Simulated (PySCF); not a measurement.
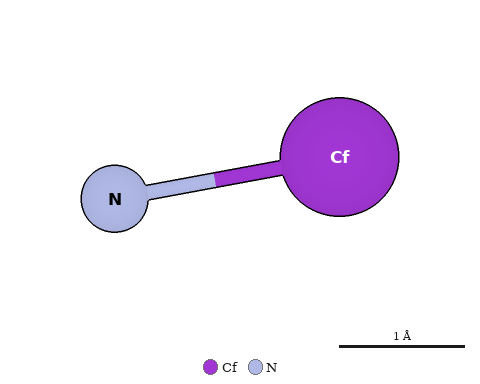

A diatomic species, drawn at its HF/jorge-TZP-DKH (UHF) bond length. State: neutral, octet. Singly occupied orbitals: π↑↑ δ↑↑ σ↑↑ φ↑. Program: PySCF 2.14.0; spin-free X2C-1e, Gaussian nucleus.

Give the equilibrium distance, the harmonic wavenumber and the dissociation energy to ground-configuration atoms with BP86/jorge-TZP-DKH (UKS); HF/jorge-TZP-DKH (UHF); LC-wPBE/jorge-TZP-DKH (UKS); M06-2X/jorge-TZP-DKH (UKS); PBE/jorge-TZP-DKH (UKS); PBE0/jorge-TZP-DKH (UKS); SCS-MP2/jorge-TZP-DKH (UHF); r2SCAN/jorge-TZP-DKH (UKS).

The species is CfN.

| level | r_e (Å) | ω_e (cm⁻¹) | D_e (eV) |
| --- | --- | --- | --- |
| BP86/jorge-TZP-DKH (UKS) | 1.773 | 812 | 4.05 |
| HF/jorge-TZP-DKH (UHF) | 1.833 | 794 | 0.31 |
| LC-wPBE/jorge-TZP-DKH (UKS) | 1.706 | 886 | 2.79 |
| M06-2X/jorge-TZP-DKH (UKS) | 1.742 | 768 | 2.29 |
| PBE/jorge-TZP-DKH (UKS) | 1.767 | 821 | 4.09 |
| PBE0/jorge-TZP-DKH (UKS) | 1.724 | 869 | 2.89 |
| SCS-MP2/jorge-TZP-DKH (UHF) | 1.659 | 588 | 2.17 |
| r2SCAN/jorge-TZP-DKH (UKS) | 1.742 | 876 | 3.35 |

The run warned: occupation changed along the curve; the curve is not smooth near the minimum.
